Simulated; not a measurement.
# What passes: linear Ge chain; one atom moved sideways, not relaxed

The transmission of a linear Ge chain; one atom moved sideways, not relaxed, at zero bias (PBE). The grey steps count the channels that the perfect lead has open at each energy, the most that could pass. Both spins are treated alike.

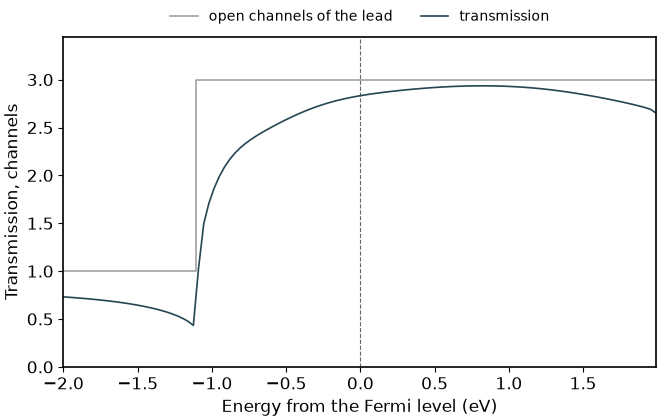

At the Fermi level the lead offers three channels for each spin, of which 2.83 get through. That makes a conductance of 2.83 G₀ (G₀ = 2e²/h). From 0.1 to 1.5 eV over 95 % of what the lead offers passes. The leads are straight, evenly spaced chains, which a free chain of such atoms needn't be. Between the leads the chain isn't straight: an atom stands 0.8 Å off the axis.

Values given without a source come from calculations.

Cost of the run (SCF, transmission and DOS, PBE, Ge, 14 atoms, k-mesh 1×1×4, cutoff 420 eV): 37 s of wall time on 4 threads of AMD EPYC 7B13 (Zen 3), shared host.
